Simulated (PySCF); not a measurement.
# C₃H₁₀BN: core binding energies at several levels of theory

Aim: compute the core binding energies of C₃H₁₀BN (`CC(C)BN`) at several levels, and see how far they spread and what each costs.

Programs: PySCF 2.14.0, with density-fitted response routines of our own. Each step states its level of theory. These are calculated values for one molecule in the gas phase, unless marked as measured. Atoms count from 0, in the outputs and in this text.

### Step 1. Starting geometry

15 atoms, charge 0, multiplicity 1; geometry from: GFN2-xTB. The atoms were then displaced at random by about 0.01 Å, so the start is not that level's minimum.

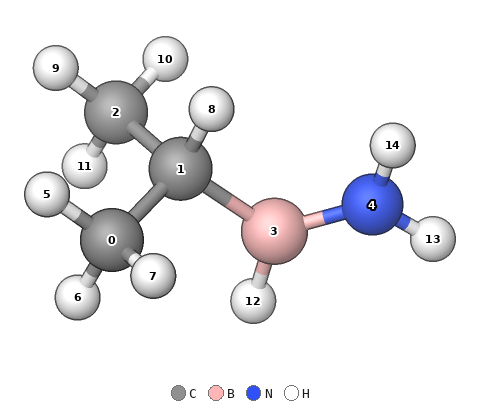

The starting geometry (carbon grey, boron pink, nitrogen blue, hydrogen white), atoms numbered.

### Step 2. Relaxing the molecule at PBE0-D3(BJ)/def2-SVP

What the job is given:

```
{"job": {"xc": "PBE0", "basis": "def2-SVP", "d3": "d3bj", "grid": 1, "shake": 0.01, "kind": "geom"}, "charge": 0, "multiplicity": 1}
C     -1.436550    -0.759630     0.536510
C     -0.241820     0.181130     0.412100
C     -0.610410     1.381800    -0.484500
B      1.064400    -0.590370    -0.176420
N      2.214210    -0.611340     0.521460
H     -2.321330    -0.182900     0.915490
H     -1.709910    -1.144700    -0.440720
H     -1.233050    -1.559290     1.198650
H     -0.025500     0.582280     1.436690
H     -1.451730     1.920410    -0.066440
H      0.238730     2.072550    -0.533440
H     -0.828410     1.049420    -1.474680
H      0.954880    -1.139020    -1.213550
H      3.040830    -1.059880     0.227440
H      2.330310    -0.157830     1.421940
```

Run with:

```bash
> OMP_NUM_THREADS=1 python probes_run.py task.json out
```

The driver reads the jobs from task.json and runs them one after another.

The log of the run:

```text
step   0  E = -199.59531837  max force = 0.054366
step   1  E = -199.60306660  max force = 0.007085
step   2  E = -199.60326146  max force = 0.002600
step   3  E = -199.60329502  max force = 0.001190
step   4  E = -199.60331492  max force = 0.000746
step   5  E = -199.60332263  max force = 0.000254
optimisation converged
```

Run time: 23 s. Hardware: 1 thread of Arm Neoverse V2, shared host; peak memory 0.49 GiB.

Step by step:

```
step  energy from step 0 (eV)  largest force component (eV/Å)
   0                   0.0000                          2.7956
   1                  -0.2108                          0.3643
   2                  -0.2161                          0.1337
   3                  -0.2171                          0.0612
   4                  -0.2176                          0.0384
   5                  -0.2178                          0.0131
```

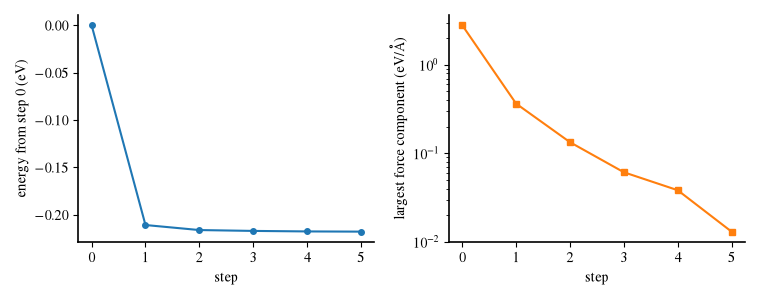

Energy and force, step by step.

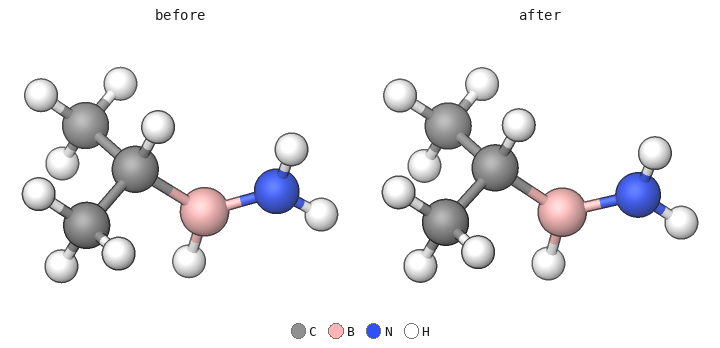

Before and after, at one scale.

Close pairs (by a distance rule), those that changed most:

```
  bond  before (Å)  after (Å)  change (Å)
 B3–N4       1.345      1.392      +0.047
 C1–B3       1.627      1.583      -0.044
 C0–H7       1.058      1.102      +0.044
B3–H12       1.178      1.216      +0.038
C2–H11       1.067      1.103      +0.036
N4–H13       0.985      1.011      +0.026
 C2–H9       1.083      1.104      +0.021
 C0–H5       1.122      1.103      -0.019
```

The end geometry stands in the next job.

```
                         at the end point                value
rotational constants (GHz, main isotopes)  7.435, 3.185, 2.532
                        dipole moment (D)                 1.96
```

### Step 3. X-ray photoelectron lines: SCAN, X2C

What the job is given:

```
{"job": {"kind": "xps"}, "charge": 0, "multiplicity": 1}
C     -0.836270    -1.129299     0.278435
C      0.378694    -0.211627     0.128283
C      0.065605     0.958506    -0.807976
B      1.621080    -1.025301    -0.420217
N      2.826314    -1.111922     0.271712
H     -1.711891    -0.580954     0.665593
H     -1.123897    -1.564391    -0.693122
H     -0.639388    -1.967145     0.966643
H      0.622511     0.203086     1.125677
H     -0.812153     1.530067    -0.460481
H      0.909520     1.662309    -0.885772
H     -0.158437     0.600871    -1.827036
H      1.545006    -1.601614    -1.488759
H      3.628427    -1.622444    -0.072870
H      2.981141    -0.665081     1.167194
```

Level: delta-SCF UKS SCAN, pcX-2 on the ionised atom, pcseg-1 elsewhere, spin-free X2C.

The log of the run:

```text
ground state, core basis on atom 0 (C), 151 functions
  cycle   1  E = -199.84205626  |g| = 5.92e-01
  cycle   2  E = -199.76390733  |g| = 8.05e-01
  cycle   3  E = -199.93583672  |g| = 5.28e-02
  cycle   4  E = -199.93643871  |g| = 2.49e-02
  cycle   5  E = -199.93658147  |g| = 9.45e-03
  cycle   6  E = -199.93660016  |g| = 3.86e-03
  cycle   7  E = -199.93660258  |g| = 7.52e-04
  cycle   8  E = -199.93660288  |g| = 2.23e-04
  E(ground) = -199.94770174 Eh
hole in C 1s of atom 0
  cycle   1  E = -188.71132720  |g| = 1.50e+00
  cycle   2  E = -188.12272694  |g| = 1.76e+00
  cycle   3  E = -189.22901946  |g| = 3.25e-01
  cycle   4  E = -189.25985154  |g| = 1.60e-01
  cycle   5  E = -189.27034269  |g| = 5.95e-02
  cycle   6  E = -189.27188899  |g| = 1.47e-02
  cycle   7  E = -189.27199026  |g| = 6.18e-03
  cycle   8  E = -189.27201348  |g| = 1.80e-03
  cycle   9  E = -189.27201596  |g| = 8.46e-04
  cycle  10  E = -189.27201639  |g| = 3.62e-04
  E(ion) = -189.28241036 Eh   <S^2> = 0.7685   hole on atom = 1.000   binding energy = 290.217 eV
ground state, core basis on atom 1 (C), 151 functions
  cycle   1  E = -199.93676870  |g| = 5.94e-02
  cycle   2  E = -199.93671570  |g| = 2.56e-02
  cycle   3  E = -199.93677400  |g| = 2.04e-02
  cycle   4  E = -199.93687654  |g| = 1.40e-03
  cycle   5  E = -199.93687841  |g| = 2.61e-04
  E(ground) = -199.94852794 Eh
hole in C 1s of atom 1
  cycle   1  E = -188.71870777  |g| = 1.52e+00
  cycle   2  E = -187.93392752  |g| = 1.91e+00
  cycle   3  E = -189.23004722  |g| = 3.75e-01
  cycle   4  E = -189.26578577  |g| = 2.24e-01
  cycle   5  E = -189.28837828  |g| = 6.38e-02
  cycle   6  E = -189.29016500  |g| = 1.08e-02
  cycle   7  E = -189.29021537  |g| = 6.53e-03
  cycle   8  E = -189.29024179  |g| = 1.75e-03
  cycle   9  E = -189.29024524  |g| = 7.98e-04
  cycle  10  E = -189.29024567  |g| = 2.59e-04
  E(ion) = -189.30032357 Eh   <S^2> = 0.7689   hole on atom = 1.000   binding energy = 289.752 eV
ground state, core basis on atom 3 (B), 151 functions
  cycle   1  E = -199.93043864  |g| = 4.89e-02
  cycle   2  E = -199.93035806  |g| = 2.86e-02
  cycle   3  E = -199.93046704  |g| = 2.00e-02
  cycle   4  E = -199.93056457  |g| = 4.99e-03
  cycle   5  E = -199.93056991  |g| = 5.67e-04
  cycle   6  E = -199.93056996  |g| = 1.32e-04
  E(ground) = -199.94323710 Eh
hole in B 1s of atom 3
  cycle   1  E = -192.34890668  |g| = 1.17e+00
  cycle   2  E = -191.14770470  |g| = 1.74e+00
  cycle   3  E = -192.66474819  |g| = 3.88e-01
  cycle   4  E = -192.73343671  |g| = 2.00e-01
  cycle   5  E = -192.75116062  |g| = 9.12e-02
  cycle   6  E = -192.75479848  |g| = 4.44e-02
  cycle   7  E = -192.75589823  |g| = 1.17e-02
  cycle   8  E = -192.75608927  |g| = 7.61e-03
  cycle   9  E = -192.75620164  |g| = 5.99e-03
  cycle  10  E = -192.75629890  |g| = 2.85e-03
  cycle  11  E = -192.75632483  |g| = 1.39e-03
  cycle  12  E = -192.75632816  |g| = 5.89e-04
  cycle  13  E = -192.75632813  |g| = 1.95e-04
  E(ion) = -192.76914862 Eh   <S^2> = 0.8156   hole on atom = 1.000   binding energy = 195.217 eV
ground state, core basis on atom 4 (N), 151 functions
  cycle   1  E = -199.94935948  |g| = 7.18e-02
  cycle   2  E = -199.94936129  |g| = 7.19e-03
  cycle   3  E = -199.94935052  |g| = 1.04e-02
  cycle   4  E = -199.94937244  |g| = 1.55e-03
  cycle   5  E = -199.94937339  |g| = 1.44e-04
  E(ground) = -199.95911463 Eh
hole in N 1s of atom 4
  cycle   1  E = -184.36412866  |g| = 1.86e+00
  cycle   2  E = -183.87754123  |g| = 1.97e+00
  cycle   3  E = -185.01768307  |g| = 3.48e-01
  cycle   4  E = -185.04610829  |g| = 1.59e-01
  cycle   5  E = -185.05932125  |g| = 3.70e-02
  cycle   6  E = -185.06002942  |g| = 3.91e-03
  cycle   7  E = -185.06003937  |g| = 1.69e-03
  cycle   8  E = -185.06004079  |g| = 9.16e-04
  cycle   9  E = -185.06004141  |g| = 3.90e-04
  E(ion) = -185.06875771 Eh   <S^2> = 0.7640   hole on atom = 1.000   binding energy = 405.187 eV
```

Wall time 24 s (1 thread of Arm Neoverse V2, shared host); peak memory 0.51 GiB.

Binding energies by hole, beside the orbital energy of the ground state; the difference holds orbital relaxation and, for a density functional, its self-interaction error:

```
     hole  stands for                environment  ΔSCF (eV)  −ε (eV)   ⟨S²⟩
C1s on C0      C0, C2              methyl carbon     290.22    273.1  0.769
C1s on C1          C1         sp3 CH bonded to B     289.75    272.9  0.769
B1s on B3          B3    boron bonded to C, N, H     195.22    179.4  0.816
N1s on N4          N4  nitrogen bonded to B, 2 H     405.19    385.9  0.764
```

Each hole run stands for the others of its class of like atoms.

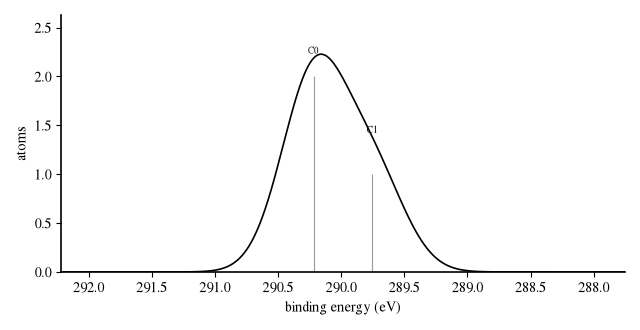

The C1s photoelectron lines, weighted by the number of atoms. Lines are broadened to a width of 0.60 eV (Gaussian).

### Step 4. X-ray photoelectron lines: B3LYP, X2C

Settings changed since step 3:

```diff
@@ -1,2 +1,2 @@
-{"job": {"kind": "xps"}, "charge": 0, "multiplicity": 1}
+{"job": {"kind": "xps", "xc": "B3LYP"}, "charge": 0, "multiplicity": 1}
 C     -0.836270    -1.129299     0.278435
```

Level: delta-SCF UKS B3LYP, pcX-2 on the ionised atom, pcseg-1 elsewhere, spin-free X2C.

The log of the run:

```text
ground state, core basis on atom 0 (C), 151 functions
  cycle   1  E = -199.99573354  |g| = 4.95e-01
  cycle   2  E = -199.96259024  |g| = 6.24e-01
  cycle   3  E = -200.06140365  |g| = 4.36e-02
  cycle   4  E = -200.06176155  |g| = 2.35e-02
  cycle   5  E = -200.06188628  |g| = 7.29e-03
  cycle   6  E = -200.06189699  |g| = 1.96e-03
  cycle   7  E = -200.06189752  |g| = 2.10e-04
  E(ground) = -200.06145849 Eh
hole in C 1s of atom 0
  cycle   1  E = -188.83940382  |g| = 1.51e+00
  cycle   2  E = -188.38123796  |g| = 1.69e+00
  cycle   3  E = -189.36477557  |g| = 2.60e-01
  cycle   4  E = -189.38846045  |g| = 9.34e-02
  cycle   5  E = -189.39189629  |g| = 3.29e-02
  cycle   6  E = -189.39235635  |g| = 7.21e-03
  cycle   7  E = -189.39238468  |g| = 2.27e-03
  cycle   8  E = -189.39238865  |g| = 8.64e-04
  cycle   9  E = -189.39238946  |g| = 3.22e-04
  E(ion) = -189.39199975 Eh   <S^2> = 0.7600   hole on atom = 1.000   binding energy = 290.331 eV
ground state, core basis on atom 1 (C), 151 functions
  cycle   1  E = -200.06159406  |g| = 4.19e-02
  cycle   2  E = -200.06157039  |g| = 1.60e-02
  cycle   3  E = -200.06157921  |g| = 1.48e-02
  cycle   4  E = -200.06163164  |g| = 1.41e-03
  cycle   5  E = -200.06163243  |g| = 1.90e-04
  E(ground) = -200.06145605 Eh
hole in C 1s of atom 1
  cycle   1  E = -188.84826157  |g| = 1.52e+00
  cycle   2  E = -188.23399877  |g| = 1.82e+00
  cycle   3  E = -189.37422261  |g| = 2.97e-01
  cycle   4  E = -189.40152232  |g| = 1.48e-01
  cycle   5  E = -189.41069440  |g| = 3.81e-02
  cycle   6  E = -189.41131180  |g| = 6.27e-03
  cycle   7  E = -189.41133227  |g| = 2.14e-03
  cycle   8  E = -189.41133564  |g| = 7.02e-04
  cycle   9  E = -189.41133661  |g| = 2.11e-04
  E(ion) = -189.41107239 Eh   <S^2> = 0.7597   hole on atom = 1.000   binding energy = 289.812 eV
ground state, core basis on atom 3 (B), 151 functions
  cycle   1  E = -200.05789767  |g| = 3.36e-02
  cycle   2  E = -200.05789778  |g| = 1.40e-02
  cycle   3  E = -200.05791775  |g| = 1.07e-02
  cycle   4  E = -200.05794556  |g| = 1.09e-03
  cycle   5  E = -200.05794692  |g| = 2.69e-04
  E(ground) = -200.05781592 Eh
hole in B 1s of atom 3
  cycle   1  E = -192.46135985  |g| = 1.17e+00
  cycle   2  E = -191.84588346  |g| = 1.51e+00
  cycle   3  E = -192.78597941  |g| = 4.24e-01
  cycle   4  E = -192.84738933  |g| = 2.36e-01
  cycle   5  E = -192.87148298  |g| = 4.26e-02
  cycle   6  E = -192.87232080  |g| = 1.77e-02
  cycle   7  E = -192.87250626  |g| = 3.22e-03
  cycle   8  E = -192.87252919  |g| = 1.96e-03
  cycle   9  E = -192.87254199  |g| = 1.22e-03
  cycle  10  E = -192.87254656  |g| = 4.20e-04
  E(ion) = -192.87237612 Eh   <S^2> = 0.7690   hole on atom = 1.000   binding energy = 195.526 eV
ground state, core basis on atom 4 (N), 151 functions
  cycle   1  E = -200.07327692  |g| = 5.37e-02
  cycle   2  E = -200.07321618  |g| = 2.50e-02
  cycle   3  E = -200.07322582  |g| = 2.42e-02
  cycle   4  E = -200.07334308  |g| = 2.08e-03
  cycle   5  E = -200.07334326  |g| = 1.80e-04
  E(ground) = -200.07325282 Eh
hole in N 1s of atom 4
  cycle   1  E = -184.49708212  |g| = 1.87e+00
  cycle   2  E = -184.14379084  |g| = 1.91e+00
  cycle   3  E = -185.16143315  |g| = 2.66e-01
  cycle   4  E = -185.18093824  |g| = 8.73e-02
  cycle   5  E = -185.18465109  |g| = 2.18e-02
  cycle   6  E = -185.18488862  |g| = 2.12e-03
  cycle   7  E = -185.18489222  |g| = 7.84e-04
  cycle   8  E = -185.18489264  |g| = 4.14e-04
  E(ion) = -185.18482499 Eh   <S^2> = 0.7582   hole on atom = 1.000   binding energy = 405.135 eV
```

Run time: 24 s. Hardware: 1 thread of Arm Neoverse V2, shared host; peak memory 0.6 GiB.

The holes in one table. −ε is the ground-state orbital energy:

```
     hole  stands for                environment  ΔSCF (eV)  −ε (eV)   ⟨S²⟩
C1s on C0      C0, C2              methyl carbon     290.33    276.5  0.760
C1s on C1          C1         sp3 CH bonded to B     289.81    276.2  0.760
B1s on B3          B3    boron bonded to C, N, H     195.53    183.0  0.769
N1s on N4          N4  nitrogen bonded to B, 2 H     405.13    389.7  0.758
```

Each hole run stands for the others of its class of like atoms.

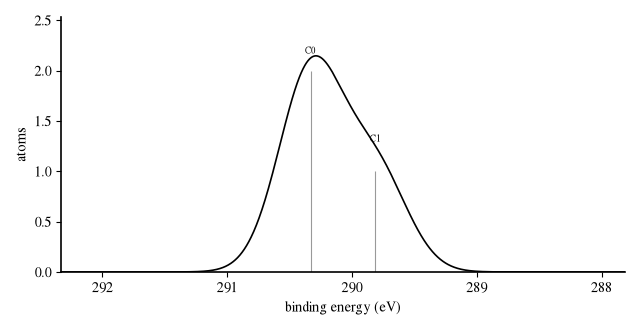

The C1s photoelectron lines, weighted by the number of atoms. Lines are broadened to a width of 0.60 eV (Gaussian).

### Step 5. Core holes by ΔSCF: PBE0, X2C

Settings changed since step 4:

```diff
@@ -1,2 +1,2 @@
-{"job": {"kind": "xps", "xc": "B3LYP"}, "charge": 0, "multiplicity": 1}
+{"job": {"kind": "xps", "xc": "PBE0"}, "charge": 0, "multiplicity": 1}
 C     -0.836270    -1.129299     0.278435
```

Method: delta-SCF UKS PBE0, pcX-2 on the ionised atom, pcseg-1 elsewhere, spin-free X2C.

The log of the run:

```text
ground state, core basis on atom 0 (C), 151 functions
  cycle   1  E = -199.74552321  |g| = 4.30e-01
  cycle   2  E = -199.73559759  |g| = 4.87e-01
  cycle   3  E = -199.79585236  |g| = 3.55e-02
  cycle   4  E = -199.79610101  |g| = 1.73e-02
  cycle   5  E = -199.79617286  |g| = 4.81e-03
  cycle   6  E = -199.79617707  |g| = 1.59e-03
  cycle   7  E = -199.79617710  |g| = 1.66e-04
  E(ground) = -199.79583009 Eh
hole in C 1s of atom 0
  cycle   1  E = -188.59528046  |g| = 1.51e+00
  cycle   2  E = -188.26812283  |g| = 1.57e+00
  cycle   3  E = -189.12231527  |g| = 2.47e-01
  cycle   4  E = -189.14486242  |g| = 7.53e-02
  cycle   5  E = -189.14708950  |g| = 2.74e-02
  cycle   6  E = -189.14741391  |g| = 6.12e-03
  cycle   7  E = -189.14743575  |g| = 2.29e-03
  cycle   8  E = -189.14744044  |g| = 9.11e-04
  cycle   9  E = -189.14744158  |g| = 3.03e-04
  E(ion) = -189.14713493 Eh   <S^2> = 0.7632   hole on atom = 1.000   binding energy = 289.766 eV
ground state, core basis on atom 1 (C), 151 functions
  cycle   1  E = -199.79678526  |g| = 5.82e-02
  cycle   2  E = -199.79677253  |g| = 1.45e-02
  cycle   3  E = -199.79676763  |g| = 1.52e-02
  cycle   4  E = -199.79682451  |g| = 1.13e-03
  cycle   5  E = -199.79682437  |g| = 1.44e-04
  E(ground) = -199.79672632 Eh
hole in C 1s of atom 1
  cycle   1  E = -188.60232552  |g| = 1.52e+00
  cycle   2  E = -188.12728052  |g| = 1.70e+00
  cycle   3  E = -189.12975875  |g| = 2.84e-01
  cycle   4  E = -189.15735312  |g| = 1.23e-01
  cycle   5  E = -189.16361770  |g| = 3.30e-02
  cycle   6  E = -189.16409046  |g| = 5.09e-03
  cycle   7  E = -189.16410548  |g| = 2.15e-03
  cycle   8  E = -189.16411008  |g| = 7.79e-04
  cycle   9  E = -189.16411062  |g| = 2.07e-04
  E(ion) = -189.16392131 Eh   <S^2> = 0.7630   hole on atom = 1.000   binding energy = 289.333 eV
ground state, core basis on atom 3 (B), 151 functions
  cycle   1  E = -199.79159488  |g| = 4.68e-02
  cycle   2  E = -199.79158658  |g| = 1.75e-02
  cycle   3  E = -199.79161549  |g| = 1.38e-02
  cycle   4  E = -199.79166334  |g| = 9.44e-04
  cycle   5  E = -199.79166363  |g| = 2.09e-04
  E(ground) = -199.79158858 Eh
hole in B 1s of atom 3
  cycle   1  E = -192.22127927  |g| = 1.18e+00
  cycle   2  E = -191.75159554  |g| = 1.39e+00
  cycle   3  E = -192.55013692  |g| = 4.12e-01
  cycle   4  E = -192.61256300  |g| = 2.03e-01
  cycle   5  E = -192.63046698  |g| = 3.44e-02
  cycle   6  E = -192.63106362  |g| = 1.44e-02
  cycle   7  E = -192.63121180  |g| = 4.01e-03
  cycle   8  E = -192.63125991  |g| = 2.65e-03
  cycle   9  E = -192.63129372  |g| = 1.47e-03
  cycle  10  E = -192.63129950  |g| = 4.89e-04
  E(ion) = -192.63119648 Eh   <S^2> = 0.7842   hole on atom = 1.000   binding energy = 194.844 eV
ground state, core basis on atom 4 (N), 151 functions
  cycle   1  E = -199.80767240  |g| = 7.25e-02
  cycle   2  E = -199.80764137  |g| = 1.90e-02
  cycle   3  E = -199.80759952  |g| = 2.39e-02
  cycle   4  E = -199.80771405  |g| = 9.87e-04
  cycle   5  E = -199.80771451  |g| = 1.14e-04
  E(ground) = -199.80767929 Eh
hole in N 1s of atom 4
  cycle   1  E = -184.24816602  |g| = 1.87e+00
  cycle   2  E = -184.01833677  |g| = 1.79e+00
  cycle   3  E = -184.91746345  |g| = 2.46e-01
  cycle   4  E = -184.93502301  |g| = 7.20e-02
  cycle   5  E = -184.93751782  |g| = 1.85e-02
  cycle   6  E = -184.93769055  |g| = 2.18e-03
  cycle   7  E = -184.93769551  |g| = 8.97e-04
  cycle   8  E = -184.93769586  |g| = 4.53e-04
  E(ion) = -184.93768383 Eh   <S^2> = 0.7600   hole on atom = 1.000   binding energy = 404.633 eV
```

Wall time 25 s (1 thread of Arm Neoverse V2, shared host); peak memory 0.6 GiB.

Binding energies by hole, beside the orbital energy of the ground state; the difference holds orbital relaxation and, for a density functional, its self-interaction error:

```
     hole  stands for                environment  ΔSCF (eV)  −ε (eV)   ⟨S²⟩
C1s on C0      C0, C2              methyl carbon     289.77    277.8  0.763
C1s on C1          C1         sp3 CH bonded to B     289.33    277.6  0.763
B1s on B3          B3    boron bonded to C, N, H     194.84    183.9  0.784
N1s on N4          N4  nitrogen bonded to B, 2 H     404.63    391.5  0.760
```

Each hole run stands for the others of its class of like atoms.

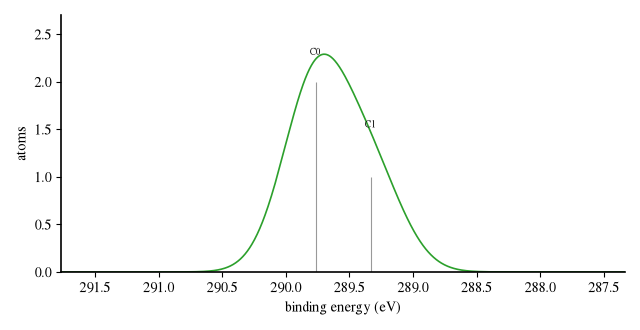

The C1s photoelectron lines, weighted by the number of atoms. Lines are broadened to a width of 0.60 eV (Gaussian).

(Part 1 of 3 ends here.)
